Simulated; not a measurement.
## Single-point calculation, with input and output: FeBrCl (part 1 of 2)

System: FeBrCl (slab, 3 atoms in the cell).
Method: DFT PBE+D3(BJ), scalar-relativistic, plane waves, PAW, spin-polarised.

It belongs to a series of runs on one base structure; here: clean surface. Figures and captions count atoms from 1; the log counts them from 0 in places.

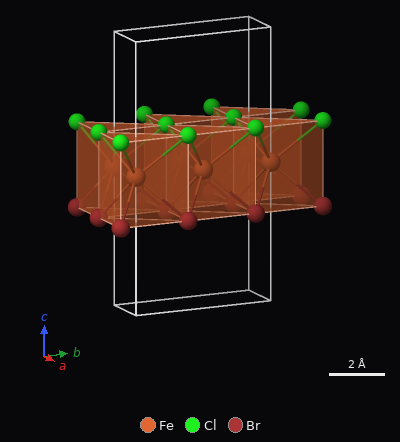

Fig. 1: The structure (polyhedral view of the 1 × 2 repeat of the cell, with the vacuum cut short, seen slightly off an axis; polyhedra are completed across the faces of the cell). An atom can appear more than once, as a periodic image.

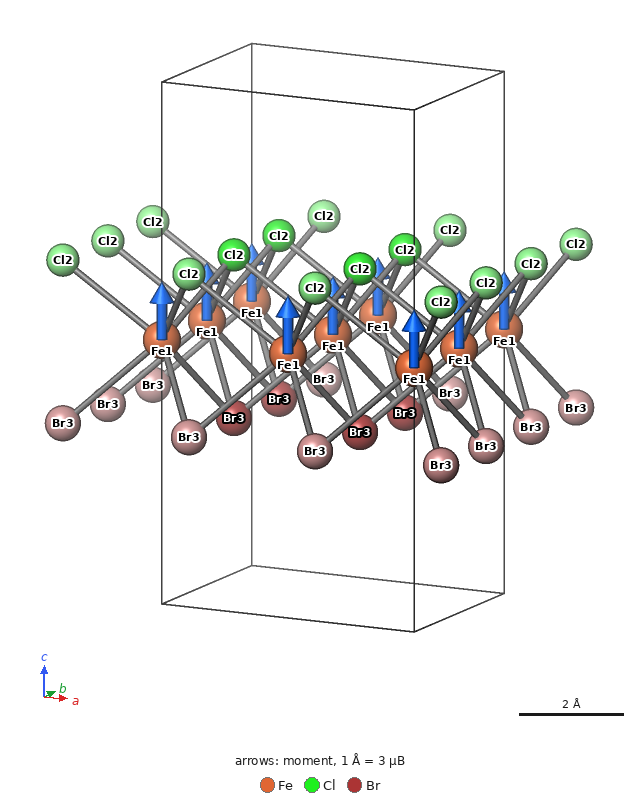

Fig. 2: Magnetic moments of the sites as blue arrows (ball-and-stick view of the 2 × 2 repeat of the cell, with the vacuum cut short, seen slightly off an axis; neighbours outside the cell are drawn fainter; atoms are numbered from 1 in the order of the input); small moments hardly show. The run is collinear, so the axis drawn is arbitrary. Site moments: Fe1 (3.43 μB); Br3 (0.21 μB); Cl2 (0.18 μB). They are counted near the atoms and needn't add up to the moment of the cell.

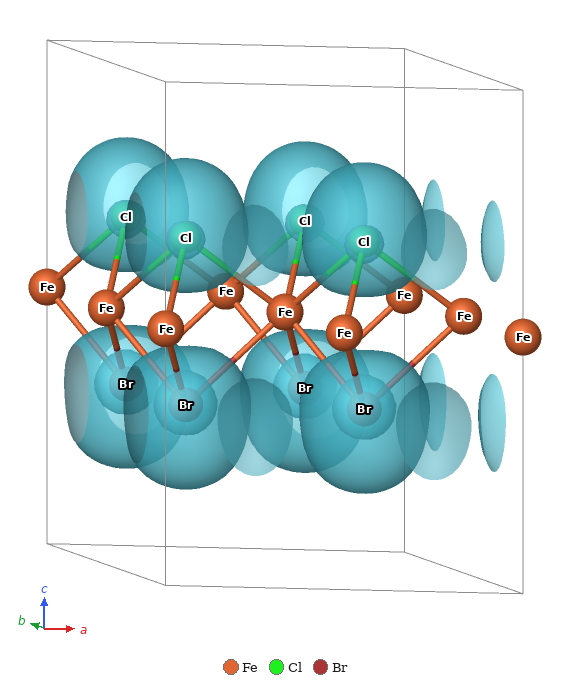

Fig. 3: Isosurface of the electron localisation function at 0.65 (cyan), seen slightly off an axis. Core shells and regions of very low density are left out. Sticks mark near contacts. Values along the shortest contacts: Fe–Br (2.60 Å): the ELF is about 0.45 at the midpoint, as expected for ionic bonding with no shared pair. In a PAW calculation such maps are meaningful between the atoms, not at the nuclei.

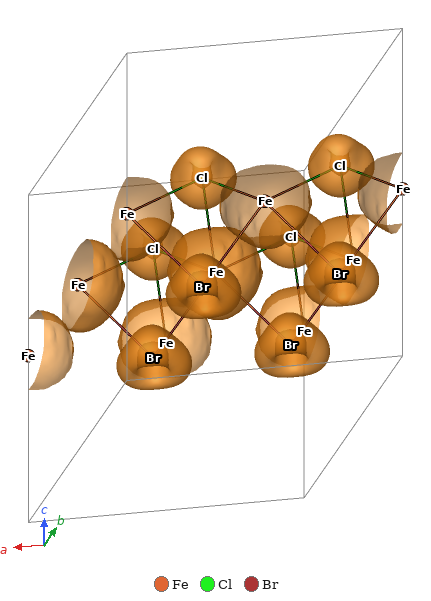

Fig. 4: Isosurface of the magnetisation density (up minus down) at +0.04 e/Å³ (orange), seen at an oblique angle. Sticks mark near contacts. The spin density sits on Fe: +3.4 μB in one cell of 3 atoms: a single local moment. The cell of the calculation (3 atoms) carries 4.0 μB net.

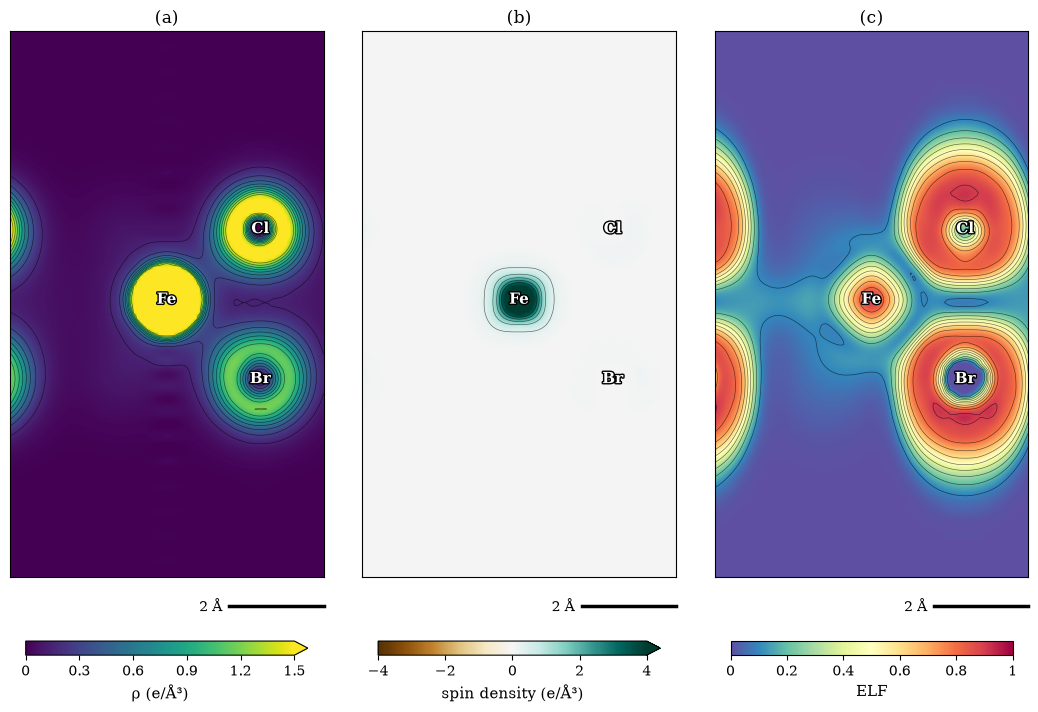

Fig. 5: (a) valence electron density; (b) spin density (up minus down); (c) electron localisation function on the (110) plane of the calculation cell, a cut from vacuum to vacuum. Fe–Cl (2.49 Å): ρ at the midpoint is about 0.37 e/Å³, with its minimum of 0.33 e/Å³ about 1.1 Å from Fe; the ELF is about 0.40 at the midpoint, which marks ionic bonding with no shared pair. Fe–Br (2.60 Å): ρ at the midpoint is about 0.36 e/Å³, with its minimum of 0.32 e/Å³ about 1.1 Å from Fe; the ELF is about 0.45 at the midpoint (ionic bonding with no shared pair). The density dies away to nearly zero in the vacuum. The strong features right at Fe lie inside the PAW spheres (semicore, d or f shells) and say nothing about bonding. The spin density sits on Fe: +3.4 μB in one cell of 3 atoms: a single local moment. The cell of the calculation (3 atoms) carries 4.0 μB net.

The input that produced these results follows, with the program's output.

### The input
```yaml
crystal:
  lattice:
    - [3.4381945945, 0.0, 0.0]
    - [-1.7190972972, 2.977563862, 0.0]
    - [0.0, 0.0, 21.183256819]
  atoms:
    - { symbol: Fe, position: [0.0, 0.0, 0.5044073906], spin: 3.77 }
    - { symbol: Cl, position: [0.3333333333, 0.6666666667, 0.5751361522], spin: 0.19 }
    - { symbol: Br, position: [0.3333333333, 0.6666666667, 0.4248638478], spin: 0.23 }
basis:
  ecutwfc: 420.0
  fft_grid_basis: typed
kpoints:
  mp_grid: { grid: [24, 24, 1] }
hamiltonian:
  xc: pbe
  dispersion: d3bj
  pseudopotentials: { kind: paw }
scf:
  occupations: { method: gaussian, width: 0.05 }
output:
  forces: true
  eigenvalues: true
  populations: true
  band_densities:
    - { e_range: [-2.15, -1.35] }
    - { e_range: [-1.35, -0.75] }
    - { e_range: [-0.75, -0.4] }
    - { e_range: [-0.4, 0.0] }
    - { e_range: [0.0, 0.4] }
    - { e_range: [0.4, 0.75] }
    - { e_range: [0.75, 1.35] }
    - { e_range: [1.35, 1.95] }
  band_residual_tolerance: 1.0e-05
  write_potential: true
  elf: true
  write_density: true
  volumetric_format: npy
efield:
  axis: 3
  dipole_correction: true
  ramp_width: 0.04
magnetization:
  spin_polarized: true
checkpoint:
  read: start.run
  write: ck
  compress: false
  write_wavefunctions: false
  write_every: 100000
```

Launched with:
```bash
dft run input.yaml --threads 1 --pin off --max-ram 2211MiB --backend cpu --events-out ev --progress --plain --runs-dir out
```

### Output
```
Engine: dft, aarch64-unknown-linux-gnu
Pseudopotentials: kind: paw
Pseudopotential: Fe, paw, valence charge 16, recommended cutoff 420 eV (normal), Fe.paw
Pseudopotential: Cl, paw, valence charge 7, recommended cutoff 420 eV (normal), Cl.paw
Pseudopotential: Br, paw, valence charge 7, recommended cutoff 420 eV (normal), Br.paw
Functional definition: PBE
  parameter kappa = 0.804
  parameter beta = 0.06672455060314922
  exchange = pbe_x(kappa = kappa, mu = beta*pi^2/3)
  correlation = pbe_c(beta = beta)
Crystal: 3 atoms, lattice volume = 216.862 Å³
Basis set: ecut = 420 eV, 4223 PW (Γ), exchange–correlation on 48×48×288 points (8 copies of the dense FFT grid, shifted against one another)
Bands: 22, of which v1, the nominal top of the filled ones, is band 15 counted from 1 (14 counted from 0)
Symmetry: 6 space group operations
k-points: 61 of 576 (time reversal used)
Non-local potential: Fe, projectors of the file, l = 0: 3, l = 1: 2, l = 2: 3, l = 3: 1
Non-local potential: Cl, projectors of the file, l = 0: 2, l = 1: 2, l = 2: 2
Non-local potential: Br, projectors of the file, l = 0: 2, l = 1: 2, l = 2: 2
PAW form: soft (Blöchl's): semilocal exchange-correlation on the pseudo side does not see the compensation charge
PAW one-centre angular grid: Fe, 590 points (default); XC on 64 Gauss nodes
PAW one-centre angular grid: Cl, 110 points (default); XC on 64 Gauss nodes
PAW one-centre angular grid: Br, 110 points (default); XC on 64 Gauss nodes
Initial density: read from a saved state, or passed on in memory by an earlier SCF of this step, an earlier step, the calling program or the single point that the run made first
Stability of the state it starts from, as read at its close in the collinear treatment: not read, because the mixer in use, unlike msr1, does not test its closes by its own steps (another_mixer); its run was given moments
Starting moments: Σ|m| = 4.19 μB on 3 of 3 sites; this step starts from the density that it was given
Initial wavefunctions: pseudopotential atomic-orbital guess
Functional: x = pbe(κ = 0.804, μ = 0.2195149727645171), c = pbe(β = 0.06672455060314922)
iter 1 solved again at ethr=9.95e-7 eV; its pass at ethr=3.10e-3 eV (dr2=2.98e-4 eV) is discarded
```

Timing: the run behind this (3 atoms in its input) took 87 s on one thread of Arm Neoverse V1, with a peak memory of 0.7 GiB. The host was shared, so the time is rough. The program was a development build.
